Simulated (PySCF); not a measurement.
```xyz
22

C    -1.3066    1.6451   -0.6284
O    -0.0924    1.9793    0.0350
C     0.9734    2.1930   -0.8022
F     1.0188    3.5122   -1.2747
C     1.7315    1.2304   -1.3660
O     1.7767    0.0086   -1.1656
F     2.7150    1.7455   -2.2613
H    -2.0647    1.5400    0.1484
H    -1.6028    2.4382   -1.3240
H    -1.2012    0.7031   -1.1739
N    -0.2316   -1.6496   -2.4021
H    -0.2980   -1.2144   -3.3168
H     0.4329   -1.0769   -1.8689
H     0.2316   -2.5424   -2.5378
N    -1.7926   -2.1496    0.2683
H    -1.4224   -2.1558   -0.6817
H    -2.3790   -1.3217    0.3227
H    -0.9866   -1.9452    0.8598
N     0.6666   -0.6978    1.4830
H     0.1822    0.1933    1.5533
H     1.4605   -0.6388    2.1140
H     1.0639   -0.6862    0.5403
```

Geometry: GFN2-xTB.

All numbers below come from PySCF 2.14.0, PBE0-D3(BJ)/def2-SVP, SCF density, gas phase.

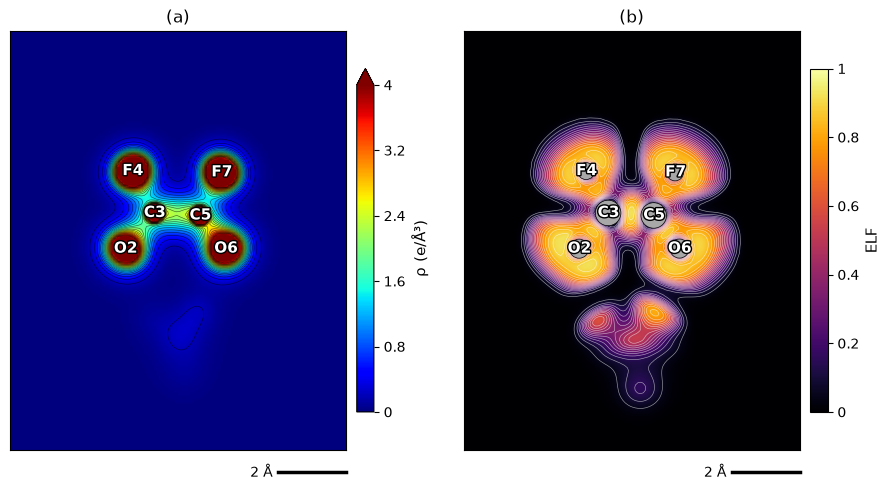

C₃H₃F₂O₂···NH₃···NH₃···NH₃ (SMILES CO/C(F)=C(\[O-])F.N.N.N) (charge −1). (a) electron density; (b) electron localisation function on the plane of atoms C3, C5 and O6. Grey discs cover the atomic cores in the ELF map.

**Read the bonding off the picture.**

- The plane passes through O, C and F nuclei.
- C–O (1.24 Å): ρ at the midpoint is about 3.1 e/Å³; the ELF peaks at about 0.90 between the atoms, as expected for a polar covalent bond.
- C–C (1.35 Å): ρ at the midpoint is about 2.2 e/Å³; the ELF peaks at about 0.90 between the atoms, as expected for a covalent bond.
- C–F (1.40 Å): ρ is about 1.9 e/Å³ halfway, with its minimum of 1.5 e/Å³ about 0.5 Å from C; the ELF peaks at about 0.85 between the atoms; a shared but strongly polarised pair.
- C–O (1.37 Å): ρ is about 2.3 e/Å³ halfway, with its minimum of 1.9 e/Å³ about 0.5 Å from C; the ELF peaks at about 0.90 between the atoms; a polar covalent bond.
- The ELF also peaks beside O6, O2, F4 and F7, away from the bonds: lone-pair regions.

The PySCF run behind this (22 atoms in its input) needed 3.4 min on one thread of Arm Neoverse V2, with a peak memory of 0.67 GiB. The host was shared with other jobs.
